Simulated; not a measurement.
**Nudged elastic band, with input and output: CH7O3Si**

- system: CH7O3Si, multiplicity 2
- method: UKS BHLYP-D4/def2-SVP

One setting was made poor on purpose. It belongs to a series of runs on one base structure; here: band between the two ends. Figures and captions count atoms from 1; the log counts them from 0 in places.

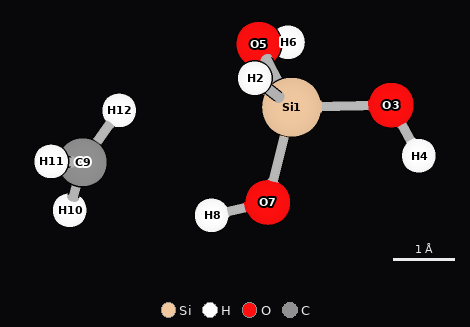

The structure as given in the input (ball-and-stick view, seen at a tilt; atoms are numbered from 1 in the order of the input). Bond lengths as drawn: C–H 1.08 Å, H–O 0.95 to 0.96 Å, H–Si 1.47 Å and O–Si 1.64 Å.

**Input**
```yaml
crystal:
  periodic: [false, false, false]
  atoms:
    - { symbol: Si, position_ang: [0.553576, 0.094238, -0.077955] }
    - { symbol: H, position_ang: [1.775009, 0.654721, 0.509949] }
    - { symbol: O, position_ang: [0.669392, -0.144832, -1.696898] }
    - { symbol: H, position_ang: [0.786047, -1.042207, -1.997601] }
    - { symbol: O, position_ang: [-0.613028, 1.215004, 0.217198] }
    - { symbol: H, position_ang: [-1.410003, 1.171438, -0.305976] }
    - { symbol: O, position_ang: [0.196764, -1.383066, 0.550099] }
    - { symbol: H, position_ang: [0.019741, -1.43736, 1.488559] }
    - { symbol: C, position_ang: [-0.751109, -0.218843, 3.393529] }
    - { symbol: H, position_ang: [-1.487066, -0.95556, 3.696666] }
    - { symbol: H, position_ang: [0.171943, -0.126145, 3.95538] }
    - { symbol: H, position_ang: [-1.003966, 0.524011, 2.645348] }
magnetization:
  spin_polarized: true
  initial_magnetization: 1
basis:
  gaussian: { orbitals: def2-SVP }
hamiltonian:
  xc: { name: BHLYP }
  dispersion: d4
neb:
  order_check: false
  images: 1
  f_tol: 0.05
  max_iterations: 60
  climbing: false
  final_atoms:
    - { symbol: Si, position_ang: [-0.12196764, -0.34854798, -0.48510701] }
    - { symbol: H, position_ang: [-0.07982226, 0.08909781, 2.64934382] }
    - { symbol: O, position_ang: [1.41515858, -0.54797039, -1.0414939] }
    - { symbol: H, position_ang: [2.02698353, 0.17760642, -0.94438014] }
    - { symbol: O, position_ang: [-0.78731363, 0.94956346, -1.24951563] }
    - { symbol: H, position_ang: [-1.70814302, 1.14191677, -1.08968225] }
    - { symbol: O, position_ang: [-0.99473555, -1.68688612, -0.88364495] }
    - { symbol: H, position_ang: [-0.68140178, -2.53519237, -0.58019579] }
    - { symbol: C, position_ang: [-0.0482785, 0.2401498, 3.73018464] }
    - { symbol: H, position_ang: [-0.4128207, -0.65675011, 4.23434841] }
    - { symbol: H, position_ang: [0.97919384, 0.43898546, 4.0404088] }
    - { symbol: H, position_ang: [-0.67955288, 1.08942623, 3.99803202] }
  initial_path:
    images:
      - { positions_ang: [[0.553576, 0.094238, -0.077955], [1.775009, 0.654721, 0.509949], [0.669392, -0.144832, -1.696898], [0.786047, -1.042207, -1.997601], [-0.613028, 1.215004, 0.217198], [-1.410003, 1.171438, -0.305976], [0.196764, -1.383066, 0.550099], [0.019741, -1.43736, 1.488559], [-0.751109, -0.218843, 3.393529], [-1.487066, -0.95556, 3.696666], [0.171943, -0.126145, 3.95538], [-1.003966, 0.524011, 2.645348]] }
      - { positions_ang: [[-0.0251957, -0.02210919, -0.00461396], [0.00073207, 0.02413065, 1.7045641], [1.54667904, 0.0697257, -0.59061238], [1.92523131, -0.86164579, -0.68791386], [-0.91620204, 1.27660667, -0.5859019], [-1.85936903, 0.97573559, -0.78596155], [-0.7299136, -1.45793186, -0.51474806], [-1.1400661, -1.93210865, 0.27697355], [0.02211111, 0.06225824, 3.11388636], [-0.47637518, -0.84405894, 3.5166458], [1.07374949, 0.09357721, 3.46776416], [-0.51408136, 0.96721937, 3.46821575]] }
      - { positions_ang: [[-0.12196764, -0.34854798, -0.48510701], [-0.07982226, 0.08909781, 2.64934382], [1.41515858, -0.54797039, -1.0414939], [2.02698353, 0.17760642, -0.94438014], [-0.78731363, 0.94956346, -1.24951563], [-1.70814302, 1.14191677, -1.08968225], [-0.99473555, -1.68688612, -0.88364495], [-0.68140178, -2.53519237, -0.58019579], [-0.0482785, 0.2401498, 3.73018464], [-0.4128207, -0.65675011, 4.23434841], [0.97919384, 0.43898546, 4.0404088], [-0.67955288, 1.08942623, 3.99803202]] }
```

Hardware: 4 threads of AMD EPYC (Zen 5), 32 GiB of memory available, shared host.

Run as:
```bash
dft run input.yaml --threads 4 --pin off --max-ram 5120MiB --backend cpu --events-out ev --progress --plain --runs-dir out
```

**What the program printed**
```
Engine: dft, x86_64-unknown-linux-gnu
Functional definition: BHLYP
  parameter a = 0.5
  exchange = (1 - a)*b88_x + a*exact_x
  correlation = lyp_c
1135 factors; integrals over basis functions are off by at most 4.2e-4 eV
mean field evaluation 1: about -15151.5954 eV, gradient 4.9e1 eV
mean field evaluation 2: about -15151.1940 eV, gradient 5.0e1 eV
mean field evaluation 4: about -15159.8185 eV, gradient 9.0e-1 eV
mean field evaluation 8: about -15159.8509 eV, gradient 4.5e-2 eV
mean field evaluation 16: about -15159.8509 eV, gradient 4.1e-5 eV
mean field -15159.85087539 eV, -557.1142439546 hartree, gradient 4.1e-5 eV, S^2 0.754400; 0 other end points of the search recorded, 0 dependent functions left out
the calculation of the forces begins
reference -15159.85105167 eV, -557.1142504328 hartree; 26, 25 occupied and 83, 84 virtual orbitals, 1135 factors
1135 factors; integrals over basis functions are off by at most 1.2e-3 eV
mean field evaluation 32: about -15160.0609 eV, gradient 7.0e-5 eV
mean field -15160.06091985 eV, -557.1219629461 hartree, gradient 1.6e-5 eV, S^2 0.752602; 0 other end points of the search recorded, 0 dependent functions left out
the calculation of the forces begins
reference -15160.06110390 eV, -557.1219697098 hartree; 26, 25 occupied and 83, 84 virtual orbitals, 1135 factors
NEB end point (image 0): max|allowed force component| = 2.740e-2 eV/Å (the criterion of neb.relax_end_points is 1.000e-2)
NEB end point (image 2): max|allowed force component| = 1.370e-2 eV/Å (the criterion of neb.relax_end_points is 1.000e-2)
1136 factors; integrals over basis functions are off by at most 8.8e-4 eV
mean field -15158.67064507 eV, -557.0708712903 hartree, gradient 1.9e-5 eV, S^2 0.762243; 0 other end points of the search recorded, 0 dependent functions left out
the calculation of the forces begins
reference -15158.67081293 eV, -557.0708774590 hartree; 26, 25 occupied and 83, 84 virtual orbitals, 1136 factors
NEB iter   1: max|band force component| = 4.969e0 eV/Å  barrier→ = 1.1726 eV  barrier← = 1.3404 eV  Δτ_max = 0.1917 Å  (90 SCF iters)
these checks for a lower state are left out or cut short: starts, cluster_reference, orbital_swaps, neighbouring_geometries, increment
1135 factors; integrals over basis functions are off by at most 1.3e-3 eV
mean field -15158.70400990 eV, -557.0720974253 hartree, gradient 2.2e-5 eV, S^2 0.760511; 0 other end points of the search recorded, 0 dependent functions left out
the calculation of the forces begins
reference -15158.70417441 eV, -557.0721034707 hartree; 26, 25 occupied and 83, 84 virtual orbitals, 1135 factors
NEB iter   2: max|band force component| = 3.164e0 eV/Å  barrier→ = 1.1390 eV  barrier← = 1.3068 eV  Δτ_max = 0.1986 Å  (32 SCF iters)
[... from here on the SCF iterations and repeated set-up lines of each step are left out, up to the last step ...]
NEB iter   3: max|band force component| = 2.317e0 eV/Å  barrier→ = 1.2525 eV  barrier← = 1.4203 eV  Δτ_max = 0.1970 Å  (32 SCF iters)
NEB iter   4: max|band force component| = 1.327e0 eV/Å  barrier→ = 1.1349 eV  barrier← = 1.3028 eV  Δτ_max = 0.2000 Å  (32 SCF iters)
NEB iter   5: max|band force component| = 3.542e-1 eV/Å  barrier→ = 0.9452 eV  barrier← = 1.1130 eV  Δτ_max = 0.1939 Å  (32 SCF iters)
NEB iter   6: max|band force component| = 4.440e-1 eV/Å  barrier→ = 0.8362 eV  barrier← = 1.0040 eV  Δτ_max = 0.0995 Å  (32 SCF iters)
NEB iter   7: max|band force component| = 5.635e-1 eV/Å  barrier→ = 0.7629 eV  barrier← = 0.9308 eV  Δτ_max = 0.0497 Å  (32 SCF iters)
NEB iter   8: max|band force component| = 8.416e-1 eV/Å  barrier→ = 0.7020 eV  barrier← = 0.8698 eV  Δτ_max = 0.1002 Å  (33 SCF iters)
NEB iter   9: max|band force component| = 8.897e-1 eV/Å  barrier→ = 0.5490 eV  barrier← = 0.7169 eV  Δτ_max = 0.1989 Å  (32 SCF iters)
NEB iter  10: max|band force component| = 1.194e0 eV/Å  barrier→ = 0.3799 eV  barrier← = 0.5478 eV  Δτ_max = 0.0996 Å  (32 SCF iters)
NEB iter  11: max|band force component| = 5.050e-1 eV/Å  barrier→ = 0.2599 eV  barrier← = 0.4277 eV  Δτ_max = 0.1956 Å  (31 SCF iters)
NEB iter  12: max|band force component| = 5.857e-1 eV/Å  barrier→ = 0.2429 eV  barrier← = 0.4107 eV  Δτ_max = 0.0999 Å  (32 SCF iters)
NEB iter  13: max|band force component| = 4.267e-1 eV/Å  barrier→ = 0.1964 eV  barrier← = 0.3642 eV  Δτ_max = 0.1001 Å  (33 SCF iters)
NEB iter  14: max|band force component| = 2.314e-1 eV/Å  barrier→ = 0.1779 eV  barrier← = 0.3458 eV  Δτ_max = 0.1000 Å  (33 SCF iters)
NEB iter  15: max|band force component| = 2.625e-1 eV/Å  barrier→ = 0.1704 eV  barrier← = 0.3383 eV  Δτ_max = 0.0496 Å  (35 SCF iters)
NEB iter  16: max|band force component| = 3.268e-1 eV/Å  barrier→ = 0.1866 eV  barrier← = 0.3544 eV  Δτ_max = 0.0250 Å  (33 SCF iters)
NEB iter  17: max|band force component| = 1.380e-1 eV/Å  barrier→ = 0.1730 eV  barrier← = 0.3408 eV  Δτ_max = 0.0499 Å  (34 SCF iters)
NEB iter  18: max|band force component| = 1.615e-1 eV/Å  barrier→ = 0.1670 eV  barrier← = 0.3348 eV  Δτ_max = 0.0252 Å  (35 SCF iters)
NEB iter  19: max|band force component| = 3.146e-1 eV/Å  barrier→ = 0.1691 eV  barrier← = 0.3369 eV  Δτ_max = 0.0125 Å  (34 SCF iters)
NEB iter  20: max|band force component| = 2.017e-1 eV/Å  barrier→ = 0.1659 eV  barrier← = 0.3338 eV  Δτ_max = 0.0125 Å  (35 SCF iters)
NEB iter  21: max|band force component| = 1.531e-1 eV/Å  barrier→ = 0.1646 eV  barrier← = 0.3325 eV  Δτ_max = 0.0125 Å  (28 SCF iters)
NEB iter  22: max|band force component| = 1.012e-1 eV/Å  barrier→ = 0.1651 eV  barrier← = 0.3329 eV  Δτ_max = 0.0125 Å  (35 SCF iters)
NEB iter  23: max|band force component| = 7.143e-2 eV/Å  barrier→ = 0.1636 eV  barrier← = 0.3314 eV  Δτ_max = 0.0125 Å  (27 SCF iters)
NEB iter  24: max|band force component| = 8.036e-2 eV/Å  barrier→ = 0.1629 eV  barrier← = 0.3307 eV  Δτ_max = 0.0063 Å  (27 SCF iters)
NEB iter  25: max|band force component| = 7.285e-2 eV/Å  barrier→ = 0.1625 eV  barrier← = 0.3303 eV  Δτ_max = 0.0063 Å  (27 SCF iters)
NEB iter  26: max|band force component| = 5.393e-2 eV/Å  barrier→ = 0.1619 eV  barrier← = 0.3297 eV  Δτ_max = 0.0063 Å  (27 SCF iters)
these checks for a lower state are left out or cut short: starts, cluster_reference, orbital_swaps, neighbouring_geometries, increment
1136 factors; integrals over basis functions are off by at most 4.7e-4 eV
mean field -15159.71369382 eV, -557.1092026249 hartree, gradient 2.4e-5 eV, S^2 0.754651; 0 other end points of the search recorded, 0 dependent functions left out
the calculation of the forces begins
reference -15159.71387400 eV, -557.1092092463 hartree; 26, 25 occupied and 83, 84 virtual orbitals, 1136 factors
1136 factors; integrals over basis functions are off by at most 4.7e-4 eV
mean field -15159.71369382 eV, -557.1092026249 hartree, gradient 2.4e-5 eV, S^2 0.754651; 1 other end points of the search recorded, 0 dependent functions left out
the calculation of the forces begins
reference -15159.71387400 eV, -557.1092092463 hartree; 26, 25 occupied and 83, 84 virtual orbitals, 1136 factors
NEB iter  27: max|band force component| = 2.123e-2 eV/Å  barrier→ = 0.1614 eV  barrier← = 0.3292 eV  Δτ_max = 0.0000 Å  (57 SCF iters)
```

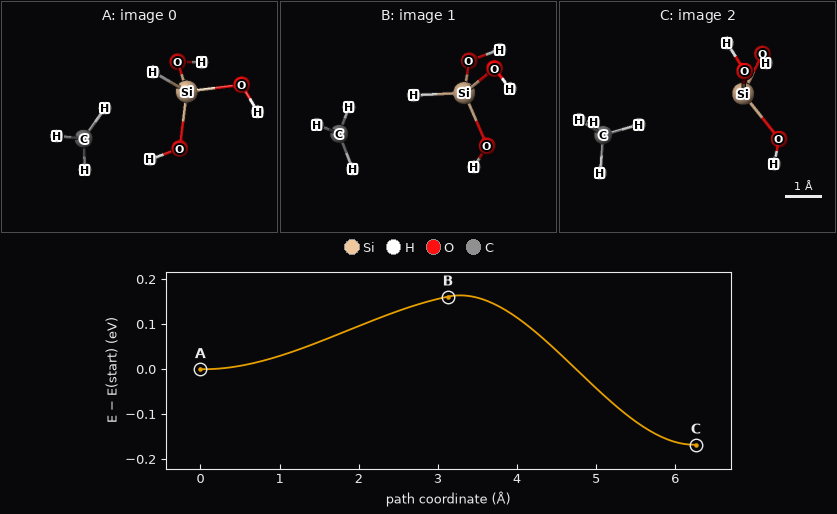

Images of the last band (counted from 0; ball-and-stick, seen at a tilt) above the energy along the path; the line is a cubic interpolation that uses the forces. The highest image is number 1, 0.161 eV above the start and 0.329 eV above the end; the end lies 0.168 eV below the start. The path is 6.26 Å long. The band converged in 27 iterations.

```
Total energy: -15159.92743023 eV, -557.1170572931 hartree
Atom 0 at     0.207629    -0.091314    -0.088259 Å, force     0.016395     0.009514     0.012060 eV/Å
Atom 1 at     0.832455     0.138183     1.217100 Å, force     0.015777    -0.000367    -0.034426 eV/Å
Atom 2 at     1.254228     0.019421    -1.346529 Å, force    -0.005722     0.002591    -0.002190 eV/Å
Atom 3 at     1.603608    -0.792461    -1.703230 Å, force    -0.006761    -0.007180    -0.003420 eV/Å
Atom 4 at    -0.929637     1.079699    -0.232605 Å, force    -0.017108    -0.001066    -0.001253 eV/Å
Atom 5 at    -1.319820     1.216507    -1.092615 Å, force     0.011802     0.012549     0.012821 eV/Å
Atom 6 at    -0.414549    -1.614011    -0.194751 Å, force    -0.003922    -0.007679     0.010220 eV/Å
Atom 7 at    -1.031777    -1.910129     0.468006 Å, force     0.014307     0.002127     0.007083 eV/Å
Atom 8 at    -0.328845     0.078297     3.850281 Å, force    -0.010167    -0.002313    -0.009237 eV/Å
Atom 9 at    -0.714004    -0.933774     3.819578 Å, force     0.002840     0.013339     0.018088 eV/Å
Atom 10 at     0.686409     0.258975     4.181590 Å, force    -0.026277    -0.007210    -0.005732 eV/Å
Atom 11 at    -0.938396     0.902004     3.499733 Å, force     0.008838    -0.014306    -0.004014 eV/Å
Dipole moment:    -0.161365    -0.311028    -0.039066 e Å
this run last wrote the band of iteration 27 to [file]
```

**The last band as extended XYZ (Å, eV, eV/Å)**
```
12
Properties=species:S:1:pos:R:3:forces:R:3 image=0 energy=-15160.08866
Si    0.5536    0.0942   -0.0780    0.0010  -0.0094  -0.0128
H     1.7750    0.6547    0.5099   -0.0043  -0.0016  -0.0044
O     0.6694   -0.1448   -1.6969    0.0036  -0.0042   0.0152
H     0.7860   -1.0422   -1.9976   -0.0046   0.0045   0.0037
O    -0.6130    1.2150    0.2172   -0.0077   0.0017   0.0010
H    -1.4100    1.1714   -0.3060    0.0061   0.0014   0.0027
O     0.1968   -1.3831    0.5501    0.0066   0.0095   0.0028
H     0.0197   -1.4374    1.4886   -0.0012   0.0004  -0.0052
C    -0.7511   -0.2188    3.3935   -0.0075  -0.0005   0.0166
H    -1.4871   -0.9556    3.6967    0.0257   0.0172  -0.0081
H     0.1719   -0.1261    3.9554   -0.0274  -0.0066  -0.0164
H    -1.0040    0.5240    2.6453    0.0096  -0.0124   0.0049
12
Properties=species:S:1:pos:R:3:forces:R:3 image=1 energy=-15159.92725
Si    0.2076   -0.0913   -0.0883    0.0164   0.0095   0.0121
H     0.8325    0.1382    1.2171    0.0158  -0.0004  -0.0344
O     1.2542    0.0194   -1.3465   -0.0057   0.0026  -0.0022
H     1.6036   -0.7925   -1.7032   -0.0068  -0.0072  -0.0034
O    -0.9296    1.0797   -0.2326   -0.0171  -0.0011  -0.0013
H    -1.3198    1.2165   -1.0926    0.0118   0.0125   0.0128
O    -0.4145   -1.6140   -0.1948   -0.0039  -0.0077   0.0102
H    -1.0318   -1.9101    0.4680    0.0143   0.0021   0.0071
C    -0.3288    0.0783    3.8503   -0.0102  -0.0023  -0.0092
H    -0.7140   -0.9338    3.8196    0.0028   0.0133   0.0181
H     0.6864    0.2590    4.1816   -0.0263  -0.0072  -0.0057
H    -0.9384    0.9020    3.4997    0.0088  -0.0143  -0.0040
12
Properties=species:S:1:pos:R:3:forces:R:3 image=2 energy=-15160.25648
Si   -0.1220   -0.3485   -0.4851    0.0015   0.0024  -0.0042
H    -0.0798    0.0891    2.6493    0.0001   0.0003   0.0047
O     1.4152   -0.5480   -1.0415    0.0034   0.0064   0.0021
H     2.0270    0.1776   -0.9444   -0.0067  -0.0063  -0.0014
O    -0.7873    0.9496   -1.2495   -0.0119   0.0006   0.0055
H    -1.7081    1.1419   -1.0897    0.0137  -0.0027  -0.0029
O    -0.9947   -1.6869   -0.8836   -0.0006   0.0016   0.0001
H    -0.6814   -2.5352   -0.5802    0.0008  -0.0020   0.0006
C    -0.0483    0.2402    3.7302   -0.0011   0.0000  -0.0009
H    -0.4128   -0.6567    4.2343    0.0014   0.0039  -0.0022
H     0.9792    0.4390    4.0404   -0.0039  -0.0004  -0.0005
H    -0.6796    1.0894    3.9980    0.0033  -0.0038  -0.0010
```

**Results in brief**

```json
{"quantity": "outcome", "value": "converged"}
{"quantity": "highest image above the start", "value": "0.161 eV"}
{"quantity": "highest image above the end", "value": "0.329 eV"}
{"quantity": "wall time", "value": "29 s (CPU time 1.7 min)"}
{"quantity": "peak memory", "value": "0.35 GiB"}
```

**Remarks**

A deliberately poor setting: few images. Whether the highest image is a saddle point, and of what order, was not checked.
